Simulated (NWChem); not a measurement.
# Run report: C2H7Al (charge −1), single-point calculation

The run: single-point calculation of C2H7Al, charge −1, multiplicity 2. Method and program: B3LYP/def2-SVPD, UKS (NWChem 7.3.0).

The run did not end well. The geometry is that of the parent species in another charge or spin state. The geometry comes from this level: PBE0-D4/def2-TZVP.

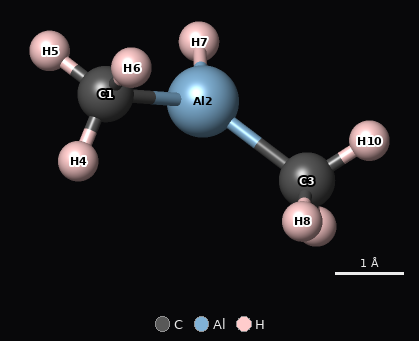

Fig. 1: The structure as given in the input (ball-and-stick view, seen at a tilt; atoms are numbered from 1 in the order of the input). Sticks mark near contacts.

What the run reported

| quantity | value |
| --- | --- |
| outcome | stopped at the time limit |
| basis functions | 120 |
| hardware | 1 thread of AMD EPYC 7571, 12 GiB of memory available, shared host |
| wall time | 59 s |
| peak memory | 0.12 GiB |

The run was cut off by its time limit, so the output is incomplete.

The input
```
start sp
memory 2200 mb
charge -1
geometry units angstrom noautosym nocenter noautoz
  load sp.xyz
end
basis spherical bse
  * library def2-SVPD
end
dft
  xc b3lyp
  mult 2
  grid fine
  convergence energy 1e-08
  maxiter 100
  mulliken
end
task dft energy
```

File sp.xyz
```
10

C     -1.219100     0.923600    -0.783300
Al     0.496800     0.021800    -0.536400
C      0.903900    -0.949000     1.109700
H     -2.054000     0.233200    -0.621200
H     -1.337000     1.368500    -1.773800
H     -1.340300     1.723700    -0.043600
H      1.605700     0.078800    -1.681200
H      0.069000    -0.980000     1.814000
H      1.201900    -1.980900     0.894300
H      1.756300    -0.490900     1.624500
```

Command:
```bash
nwchem sp.nw > sp.out
```

Log
```
Northwest Computational Chemistry Package (NWChem) 7.3.0
             --------------------------------------------------------

           Job information
           ---------------

    nwchem branch   = 7.3.0
    use scalapack   = T
    input           = sp.nw
    prefix          = sp.
    data base       = ./sp.db
    status          = startup
    nproc           =        1

           Memory information
           ------------------

    heap     =     72089598 doubles =      550.0 Mbytes
    stack    =     72089595 doubles =      550.0 Mbytes
    global   =    144179200 doubles =     1100.0 Mbytes (distinct from heap & stack)
    total    =    288358393 doubles =     2200.0 Mbytes
    verify   = yes
    hardfail = no

           Directory information
           ---------------------

  0 permanent = .
  0 scratch   = .

                                NWChem Input Module
                                -------------------

 Scaling coordinates for geometry "geometry" by  1.889725989
 (inverse scale =  0.529177249)

                             Geometry "geometry" -> ""
                             -------------------------

 Output coordinates in angstroms (scale by  1.889725989 to convert to a.u.)

  No.       Tag          Charge          X              Y              Z
 ---- ---------------- ---------- -------------- -------------- --------------
    1 C                    6.0000    -1.21910000     0.92360000    -0.78330000
    2 Al                  13.0000     0.49680000     0.02180000    -0.53640000
    3 C                    6.0000     0.90390000    -0.94900000     1.10970000
    4 H                    1.0000    -2.05400000     0.23320000    -0.62120000
    5 H                    1.0000    -1.33700000     1.36850000    -1.77380000
    6 H                    1.0000    -1.34030000     1.72370000    -0.04360000
    7 H                    1.0000     1.60570000     0.07880000    -1.68120000
    8 H                    1.0000     0.06900000    -0.98000000     1.81400000
    9 H                    1.0000     1.20190000    -1.98090000     0.89430000
   10 H                    1.0000     1.75630000    -0.49090000     1.62450000

      Atomic Mass
      -----------

      C                 12.000000
      Al                26.981540
      H                  1.007825

 Effective nuclear repulsion energy (a.u.)      96.4504439221

            Nuclear Dipole moment (a.u.)
            ----------------------------
        X                 Y               Z
 ---------------- ---------------- ----------------
     8.4448074978     0.1576031474    -9.0740862520

            XYZ format geometry
            -------------------
    10
 geometry
 C                    -1.21910000     0.92360000    -0.78330000
 Al                    0.49680000     0.02180000    -0.53640000
 C                     0.90390000    -0.94900000     1.10970000
 H                    -2.05400000     0.23320000    -0.62120000
 H                    -1.33700000     1.36850000    -1.77380000
 H                    -1.34030000     1.72370000    -0.04360000
 H                     1.60570000     0.07880000    -1.68120000
 H                     0.06900000    -0.98000000     1.81400000
 H                     1.20190000    -1.98090000     0.89430000
 H                     1.75630000    -0.49090000     1.62450000

 ==============================================================================
                                internuclear distances
 ------------------------------------------------------------------------------
       center one      |      center two      | atomic units |  angstroms
 ------------------------------------------------------------------------------
    2 Al               |   1 C                |     3.69272  |     1.95410
    3 C                |   2 Al               |     3.69239  |     1.95393
    4 H                |   1 C                |     2.07008  |     1.09544
    5 H                |   1 C                |     2.06398  |     1.09221
    6 H                |   1 C                |     2.07182  |     1.09636
    7 H                |   2 Al               |     3.01379  |     1.59483
    8 H                |   3 C                |     2.06496  |     1.09273
    9 H                |   3 C                |     2.07011  |     1.09545
   10 H                |   3 C                |     2.07135  |     1.09611
 ------------------------------------------------------------------------------
                         number of included internuclear distances:          9
 ==============================================================================

 ==============================================================================
                                 internuclear angles
 ------------------------------------------------------------------------------
        center 1       |       center 2       |       center 3       |  degrees
 ------------------------------------------------------------------------------
    2 Al               |   1 C                |   4 H                |   111.08
    2 Al               |   1 C                |   5 H                |   113.41
    2 Al               |   1 C                |   6 H                |   110.40
    4 H                |   1 C                |   5 H                |   107.98
    4 H                |   1 C                |   6 H                |   106.01
    5 H                |   1 C                |   6 H                |   107.62
    1 C                |   2 Al               |   3 C                |   121.24
    1 C                |   2 Al               |   7 H                |   120.22
    3 C                |   2 Al               |   7 H                |   118.53
    2 Al               |   3 C                |   8 H                |   113.45
    2 Al               |   3 C                |   9 H                |   111.04
    2 Al               |   3 C                |  10 H                |   110.49
    8 H                |   3 C                |   9 H                |   107.93
    8 H                |   3 C                |  10 H                |   107.66
    9 H                |   3 C                |  10 H                |   105.93
 ------------------------------------------------------------------------------
                            number of included internuclear angles:         15
 ==============================================================================

 Summary of "ao basis" -> "" (spherical)
 ------------------------------------------------------------------------------
       Tag                 Description            Shells   Functions and Types
 ---------------- ------------------------------  ------  ---------------------
 *                         def2-SVPD                  on all atoms

                                 NWChem DFT Module
                                 -----------------

                      Basis "ao basis" -> "ao basis" (spherical)
                      -----
  [basis functions not shown]

 Summary of "ao basis" -> "ao basis" (spherical)
 ------------------------------------------------------------------------------
       Tag                 Description            Shells   Functions and Types
 ---------------- ------------------------------  ------  ---------------------
 C                         def2-SVPD                 8       20   4s2p2d
 Al                        def2-SVPD                10       24   5s3p2d
 H                         def2-SVPD                 4        8   2s2p

 Summary of "ao basis" -> "ao basis" (spherical)
 ------------------------------------------------------------------------------
       Tag                 Description            Shells   Functions and Types
 ---------------- ------------------------------  ------  ---------------------
 C                         def2-SVPD                 8       20   4s2p2d
 Al                        def2-SVPD                10       24   5s3p2d
 H                         def2-SVPD                 4        8   2s2p

  Caching 1-el integrals
  itol2e modified to match energy
  convergence criterion.
  tol_rho modified to match energy
  convergence criterion.

            General Information
            -------------------
          SCF calculation type: DFT
          Wavefunction type:  spin polarized.
          No. of atoms     :    10
          No. of electrons :    33
           Alpha electrons :    17
            Beta electrons :    16
          Charge           :    -1
          Spin multiplicity:     2
          Use of symmetry is: off; symmetry adaption is: off
          Maximum number of iterations: 100
          AO basis - number of functions:   120
                     number of shells:    54
          Convergence on energy requested:  1.00D-08
          Convergence on density requested:  1.00D-05
          Convergence on gradient requested:  5.00D-04

              XC Information
              --------------
                         B3LYP Method XC Potential
                     Hartree-Fock (Exact) Exchange  0.200
                        Slater Exchange Functional  0.800 local
                    Becke 1988 Exchange Functional  0.720 non-local
              Lee-Yang-Parr Correlation Functional  0.810
                  VWN I RPA Correlation Functional  0.190 local

             Grid Information
             ----------------
          Grid used for XC integration:  fine
          Radial quadrature: Mura-Knowles
          Angular quadrature: Lebedev.
          Tag              B.-S. Rad. Rad. Pts. Rad. Cut. Ang. Pts.
          ---              ---------- --------- --------- ---------
          C                   0.70       70          12.0       590
          Al                  1.25      123          10.0       770
          H                   0.35       60          13.0       590
          Grid pruning is: on
          Number of quadrature shells:   683
          Spatial weights used:  Erf1

          Convergence Information
          -----------------------
          Convergence aids based upon iterative change in
          total energy or number of iterations.
          Levelshifting, if invoked, occurs when the
          HOMO/LUMO gap drops below (HL_TOL):  1.00D-02
          DIIS, if invoked, will attempt to extrapolate
          using up to (NFOCK): 10 stored Fock matrices.

                    Damping( 0%)  Levelshifting(0.5)       DIIS
                  --------------- ------------------- ---------------
          dE  on:    start            ASAP                start
          dE off:    2 iters        100 iters           100 iters

      Screening Tolerance Information
      -------------------------------
          Density screening/tol_rho:  1.00D-11
          AO Gaussian exp screening on grid/accAOfunc:  18
          CD Gaussian exp screening on grid/accCDfunc:  20
          XC Gaussian exp screening on grid/accXCfunc:  20
          Schwarz screening/accCoul:  1.00D-09

      Superposition of Atomic Density Guess
      -------------------------------------

 Sum of atomic energies:        -320.53672852

 Renormalizing density from      32.00 to     33

      Non-variational initial energy
      ------------------------------

 Total energy =    -328.206869
 1-e energy   =    -651.287969
 2-e energy   =     226.630656
 HOMO         =       0.186922
 LUMO         =       0.234883

   Time after variat. SCF:      1.3

     ---------------------------------------------
      Total Density - Mulliken Population Analysis
     ---------------------------------------------

    Atom       Charge   Shell Charges
 -----------   ------   -------------------------------------------------------
    1 C    6     6.19   1.99  0.94  0.09 -0.22  1.89  1.49  0.01  0.01
    2 Al  13    13.45   2.00  1.97  0.65 -0.69  2.43  5.87  0.52  0.50  0.11  0.10
    3 C    6     6.13   1.99  0.93  0.06 -0.24  1.89  1.50  0.01 -0.01
    4 H    1     0.96   0.69  0.14  0.03  0.10
    5 H    1     1.00   0.70  0.20  0.03  0.08
    6 H    1     0.96   0.69  0.14  0.03  0.10
    7 H    1     1.33   0.75  0.58  0.00 -0.00
    8 H    1     0.98   0.69  0.15  0.03  0.11
    9 H    1     1.00   0.69  0.19  0.03  0.09
   10 H    1     0.99   0.69  0.18  0.03  0.09

     --------------------------------------------
      Spin Density - Mulliken Population Analysis
     --------------------------------------------

    Atom       Charge   Shell Charges
 -----------   ------   -------------------------------------------------------
    1 C    6    -0.23   0.00  0.02  0.01 -0.24  0.00 -0.00  0.00 -0.01
    2 Al  13     1.42   0.00 -0.00  0.00 -0.99  2.35  0.00  0.00  0.06  0.01 -0.01
    3 C    6    -0.27   0.00  0.01 -0.00 -0.26  0.00 -0.00  0.00 -0.02
    4 H    1    -0.00   0.00 -0.01  0.00  0.00
    5 H    1     0.01   0.00  0.02  0.00 -0.01
    6 H    1    -0.00   0.00 -0.00  0.00 -0.00
    7 H    1     0.01   0.02  0.00  0.00 -0.01
    8 H    1     0.01   0.00  0.00  0.00  0.00
    9 H    1     0.03   0.00  0.03  0.00 -0.01
   10 H    1     0.02   0.00  0.03  0.00 -0.01
   Time prior to 1st pass:      1.3

 Grid_pts file          = ./sp.gridpts.0
 Record size in doubles =  12289        No. of grid_pts per rec  =   3070
 Max. records in memory =    190        Max. recs in file   = *********

           Memory utilization after 1st SCF pass:
           Heap Space remaining (MW):       36.20            36195894
          Stack Space remaining (MW):       72.09            72088252

   convergence    iter        energy       DeltaE   RMS-Dens  Diis-err    time
 ---------------- ----- ----------------- --------- --------- ---------  ------
 d= 0,ls=0.0,diis     1   -322.6234159604 -4.19D+02  2.69D-01  1.44D-01    17.9
                                                     9.93D-03  1.41D-01
 d= 0,ls=0.0,diis     2   -322.6144853968  8.93D-03  1.02D-01  1.56D-01    33.4
                                                     4.75D-03  1.40D-01
 d= 0,ls=0.5,diis     3   -322.7156532069 -1.01D-01  2.47D-03  5.93D-03    50.1
                                                     4.15D-04  5.86D-03
```
